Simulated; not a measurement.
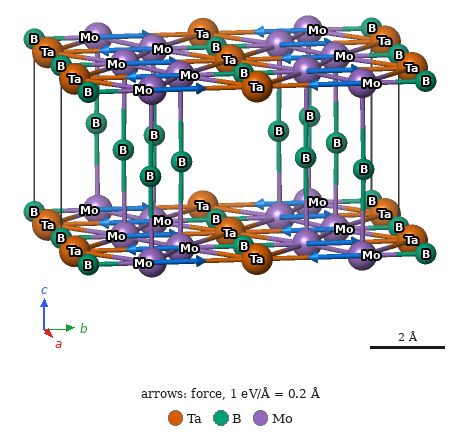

Starting geometry of a crystal of TaB3Mo2 (a generated structure, set up in Cmmm) (coarse preliminary run) with the computed forces as blue arrows. Style: ball-and-stick. Shown: the conventional cell (2 times the calculation's cell), repeated 2 × 1 × 1 with one cell outlined, slightly off an axis. Lengths and directions refer to the drawn axes.

Theory: DFT PBE, scalar-relativistic, plane waves, PAW. Settings: plane-wave cutoff 420 eV; k-point mesh 4 × 4 × 4; occupations gaussian; smearing width 0.1 eV; no spin polarisation; cell and atoms relaxed; force threshold 0.04 eV/Å; at most 70 steps.

What follows when this structure is relaxed?

Answer. It isn't relaxed: the largest force vector, on Mo atoms, is 7.69 eV/Å. The final displacements have little in common with the starting forces (cosine between the two patterns 0.14). After 18 accepted moves (20 points after the start) the energy has fallen by 1781 meV per atom. The largest force component goes from 7.7 to 0.012 eV/Å. The pressure goes from 28.02 to 0.02 GPa. The SCF was repeated twice at an unchanged geometry on a basis and grid sized afresh for the cell, which shifted the energy by 5.9 meV per atom at most. The largest moves relative to the cell, 1.67 Å, are those of B atoms. By element the largest moves are B 1.67 Å, Mo 0.04 Å. Ta stays in place. The volume changes by −17.2 %, with a 4.101 → 4.487 Å (+9.4 %), b 9.362 → 11.032 Å (+17.8 %), c 4.788 → 3.073 Å (−35.8 %). Near-neighbour distances that change, for instance: Ta–Ta 4.788 → 3.073 Å, Mo–Mo 4.788 → 3.073 Å, B–Ta 3.806 → 2.378 Å, B–Mo 3.372 → 2.736 Å. New near contacts form: B–Ta (3.81 → 2.38 Å). Among the angles between lasting bonds that change: Mo–B–Mo 178.2° → 88.2°, Mo–Ta–Mo 98.7° → 93.4°, Mo–Ta–Mo 81.3° → 86.6°. The space group stays Cmmm (No. 65). Cost: 94 s on 1 thread of Arm Neoverse V1 (shared host), peak memory 0.4 GiB.
